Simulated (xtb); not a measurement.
**Run report: C2H7BOSi, property calculation**

System: C2H7BOSi, SMILES [SiH3]C1BCO1.
Method: GFN1-xTB (xtb 6.7.1 later snapshot).

The geometry was optimised with GFN2-xTB.

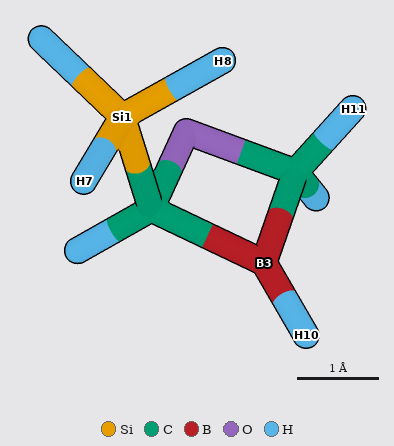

**Figure 1.** The structure (stick view, seen at a tilt; atoms are numbered from 1 in the order of the input). Bond lengths as drawn: B–C 1.55 to 1.58 Å, B–H 1.16 Å, C–H 1.09 to 1.10 Å, C–O 1.44 to 1.46 Å, C–Si 1.91 Å and H–Si 1.46 to 1.47 Å.

**The input (struc.xyz)**
```
12
C2H7BOSi
Si    -1.521029     0.856309    -0.179304
C     -0.119053    -0.332898    -0.715358
B      0.422536    -1.253739     0.404782
C      1.613915    -0.224013     0.490633
O      1.052607     0.523974    -0.603343
H     -1.470077     1.993337    -1.095435
H     -2.810006     0.159608    -0.247310
H     -1.257229     1.298998     1.190990
H     -0.276716    -0.663872    -1.741806
H      0.104213    -2.237052     0.936862
H      1.726953     0.409576     1.376300
H      2.610784    -0.585329     0.217189
```

**File input.inp**
```
$cube
   step=0.4
$write
   density=true
$end
```

Run on 1 thread of Arm Neoverse V2, 24 GiB of memory available, shared host.

Command:
```bash
xtb struc.xyz -I input.inp --sp --uhf 0 --gfn 1 > out.txt 2> xtb.err
```

**Log**
```
* xtb version 6.7.1
   ID    Z sym.   atoms
    1   14 Si     1
    2    6 C      2, 4
    3    5 B      3
    4    8 O      5
    5    1 H      6-12

           -------------------------------------------------
          |                Calculation Setup                |
           -------------------------------------------------

          program call               : xtb struc.xyz -I input.inp --sp --uhf 0 --gfn 1
          coordinate file            : struc.xyz
          omp threads                :                     1

           -------------------------------------------------
          |                 G F N 1 - x T B                 |
           -------------------------------------------------

      * Hamiltonian:
        H0-scaling (s, p, d)           1.850000    2.250000    2.000000
        zeta-weighting                 0.000000
      * Dispersion:
        s8                             2.400000
        a1                             0.630000
        a2                             5.000000
        s9                             0.000000
      * Repulsion:
        kExp                           1.500000
        rExp                           1.000000
      * Coulomb:
        alpha                          2.000000
        third order                    atomic
        anisotropic                    false
      * Halogen bond correction:
        rad-scale                      1.300000
        damping                        0.440000

          ...................................................
          :                      SETUP                      :
          :.................................................:
          :  # basis functions                  40          :
          :  # atomic orbitals                  39          :
          :  # shells                           25          :
          :  # electrons                        28          :
          :  # halogen bonds                     0          :
          :  max. iterations                   250          :
          :  Hamiltonian                  GFN1-xTB          :
          :  restarted?                      false          :
          :  GBSA solvation                  false          :
          :  PC potential                    false          :
          :  electronic temp.          300.0000000     K    :
          :  accuracy                    1.0000000          :
          :  -> integral cutoff          0.2500000E+02      :
          :  -> integral neglect         0.1000000E-07      :
          :  -> SCF convergence          0.1000000E-05 Eh   :
          :  -> wf. convergence          0.2000000E-04 e    :
          :  Broyden damping             0.4000000          :
          :  net charge                          0          :
          :  unpaired electrons                  0          :
          ...................................................

 iter      E             dE          RMSdq      gap      omega  full diag
   1    -16.0106232 -0.160106E+02  0.741E+00    4.20       0.0  T
   2    -16.0536757 -0.430524E-01  0.449E+00    3.99       1.0  T
   3    -16.0543854 -0.709667E-03  0.875E-01    3.57       1.0  T
   4    -16.0567597 -0.237431E-02  0.177E-01    3.79       1.0  T
   5    -16.0568726 -0.112922E-03  0.231E-02    3.78       1.3  T
   6    -16.0568749 -0.228583E-05  0.429E-03    3.78       6.7  T
   7    -16.0568749 -0.694921E-07  0.848E-04    3.78      34.0  T
   8    -16.0568749 -0.282785E-08  0.201E-04    3.78     143.3  T
   9    -16.0568749 -0.289191E-10  0.379E-05    3.78     762.3  T
  10    -16.0568749 -0.362377E-12  0.129E-05    3.78    2243.7  T

   *** convergence criteria satisfied after 10 iterations ***

         #    Occupation            Energy/Eh            Energy/eV
      -------------------------------------------------------------
         1        2.0000           -0.7718046             -21.0019
       ...           ...                  ...                  ...
         8        2.0000           -0.5441037             -14.8058
         9        2.0000           -0.4881597             -13.2835
        10        2.0000           -0.4760535             -12.9541
        11        2.0000           -0.4741548             -12.9024
        12        2.0000           -0.4522157             -12.3054
        13        2.0000           -0.4454936             -12.1225
        14        2.0000           -0.4137472             -11.2586 (HOMO)
        15                         -0.2746836              -7.4745 (LUMO)
        16                         -0.1984602              -5.4004
        17                         -0.1790158              -4.8713
        18                         -0.1636843              -4.4541
        19                         -0.1207190              -3.2849
       ...                                ...                  ...
        39                          1.3768394              37.4657
      -------------------------------------------------------------
                  HL-Gap            0.1390636 Eh            3.7841 eV
             Fermi-level           -0.3442154 Eh           -9.3666 eV

 SCC (total)                   0 d,  0 h,  0 min,  0.007 sec
 SCC setup                      ...        0 min,  0.000 sec (  0.852%)
 Dispersion                     ...        0 min,  0.000 sec (  0.407%)
 classical contributions        ...        0 min,  0.000 sec (  0.097%)
 integral evaluation            ...        0 min,  0.002 sec ( 22.526%)
 iterations                     ...        0 min,  0.002 sec ( 33.751%)
 molecular gradient             ...        0 min,  0.003 sec ( 40.708%)
 printout                       ...        0 min,  0.000 sec (  1.516%)

         :::::::::::::::::::::::::::::::::::::::::::::::::::::
         ::                     SUMMARY                     ::
         :::::::::::::::::::::::::::::::::::::::::::::::::::::
         :: total energy             -15.916165303401 Eh    ::
         :: gradient norm              0.026588086217 Eh/a0 ::
         :: HOMO-LUMO gap              3.784112226613 eV    ::
         ::.................................................::
         :: SCC energy               -16.056874936900 Eh    ::
         :: -> electrostatic           0.042147393295 Eh    ::
         :: repulsion energy           0.144686359658 Eh    ::
         :: dispersion energy         -0.003976726158 Eh    ::
         :: halogen bond corr.         0.000000000000 Eh    ::
         :: add. restraining           0.000000000000 Eh    ::
         :: total charge               0.000000000000 e     ::
         :::::::::::::::::::::::::::::::::::::::::::::::::::::

           -------------------------------------------------
          |                Property Printout                |
           -------------------------------------------------

    * Orbital Energies and Occupations

         #    Occupation            Energy/Eh            Energy/eV
      -------------------------------------------------------------
         1        2.0000           -0.7718046             -21.0019
         2        2.0000           -0.6607302             -17.9794
         3        2.0000           -0.6408479             -17.4384
         4        2.0000           -0.6244255             -16.9915
         5        2.0000           -0.5821665             -15.8416
         6        2.0000           -0.5683663             -15.4660
         7        2.0000           -0.5484554             -14.9242
         8        2.0000           -0.5441037             -14.8058
         9        2.0000           -0.4881597             -13.2835
        10        2.0000           -0.4760535             -12.9541
        11        2.0000           -0.4741548             -12.9024
        12        2.0000           -0.4522157             -12.3054
        13        2.0000           -0.4454936             -12.1225
        14        2.0000           -0.4137472             -11.2586 (HOMO)
        15                         -0.2746836              -7.4745 (LUMO)
        16                         -0.1984602              -5.4004
        17                         -0.1790158              -4.8713
        18                         -0.1636843              -4.4541
        19                         -0.1207190              -3.2849
        20                         -0.1069245              -2.9096
        21                         -0.0870762              -2.3695
        22                         -0.0743678              -2.0237
        23                         -0.0696694              -1.8958
        24                         -0.0650028              -1.7688
        25                         -0.0584949              -1.5917
       ...                                ...                  ...
        39                          1.3768394              37.4657
      -------------------------------------------------------------
                  HL-Gap            0.1390636 Eh            3.7841 eV
             Fermi-level           -0.3442154 Eh           -9.3666 eV

  Mulliken/CM5 charges         n(s)   n(p)   n(d)
     1      0.26667 -0.02253   1.310  1.892  0.532
     2      0.05416  0.11858   1.038  2.907  0.000
     3      0.16477 -0.09474   1.040  1.795  0.000
     4      0.10770  0.09320   1.017  2.875  0.000
     5     -0.44976 -0.51897   1.719  4.731  0.000
     6     -0.05277  0.03375   1.053  0.000  0.000
     7     -0.07597  0.00835   1.076  0.000  0.000
     8     -0.06545  0.02108   1.065  0.000  0.000
     9      0.05497  0.12506   0.945  0.000  0.000
    10     -0.07584  0.03559   1.076  0.000  0.000
    11      0.03386  0.09819   0.966  0.000  0.000
    12      0.03767  0.10243   0.962  0.000  0.000

Wiberg/Mayer (AO) data.
largest (>0.10) Wiberg bond orders for each atom

 ---------------------------------------------------------------------------
     #   Z sym  total        # sym  WBO       # sym  WBO       # sym  WBO
 ---------------------------------------------------------------------------
     1  14      4.073 --     8      0.935     6      0.932     7      0.930
                             2      0.911     5      0.175     3      0.122
     2   6      3.855 --     3      1.082     1      0.911     9      0.907
                             5      0.888
     3   5      3.298 --     2      1.082     4      1.020    10      0.957
                             1      0.122
     4   6      3.887 --     3      1.020    11      0.957    12      0.952
                             5      0.929
     5   8      2.070 --     4      0.929     2      0.888     1      0.175
     6   1      0.992 --     1      0.932
     7   1      0.989 --     1      0.930
     8   1      0.989 --     1      0.935
     9   1      1.005 --     2      0.907
    10   1      0.994 --     3      0.957
    11   1      1.011 --     4      0.957
    12   1      1.012 --     4      0.952
 ---------------------------------------------------------------------------

Topologies differ in total number of bonds
Writing topology from bond orders to xtbtopo.mol

 dipole moment from electron density (au)
     X       Y       Z
  -0.0882  -0.5311   0.2563  total (Debye):    1.516

 cube_pthr     :   0.050
 cube_step     :   0.400
 cube_boundoffset     :   3.000
 non-zero P (%):  28.902   nmat:     237
 Grid Boundaries (x y z) :
   7.9336667305410522        6.7668610040725348        5.6008300653151117
  -8.3101417485401861       -7.2274156065344055       -6.2915363022206314
 Total # of points       43050
 writing density.cub
 N    (numint) : 18.730
cpu  time for cube

           -------------------------------------------------
          | TOTAL ENERGY              -15.916165303401 Eh   |
          | GRADIENT NORM               0.026588086217 Eh/α |
          | HOMO-LUMO GAP               3.784112226613 eV   |
           -------------------------------------------------

------------------------------------------------------------------------
------------------------------------------------------------------------
 total:
 *  cpu-time:     0 d,  0 h,  0 min,  0.815 sec
 * ratio c/w:     1.000 speedup
 SCF:
 *  cpu-time:     0 d,  0 h,  0 min,  0.007 sec
 * ratio c/w:     1.000 speedup
```

**Standard error**
```
normal termination of xtb
```

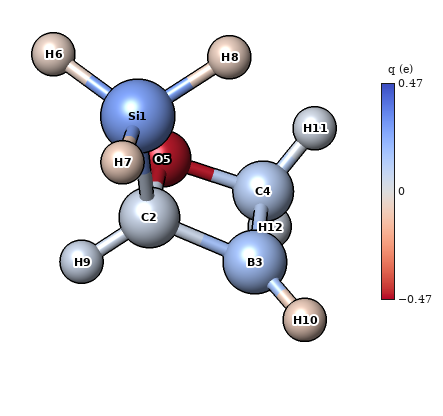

**Figure 2.** Mulliken charges, as the colour of each atom (ball-and-stick view, seen at a tilt; atoms are numbered from 1 in the order of the input). By element: Si +0.27, C +0.05 to +0.11, B +0.16, O −0.45 and H −0.08 to +0.05 e.

**Summary**

| quantity | value |
| --- | --- |
| outcome | converged |
| electrons treated | 28 |
| total energy | −15.916165 hartree |
| dispersion energy | −0.003977 hartree |
| basis functions | 40 |
| HOMO | −11.26 eV |
| LUMO | −7.47 eV |
| dipole moment | 1.52 D |
| wall time | 0.82 s |
| peak memory | 0.073 GiB |
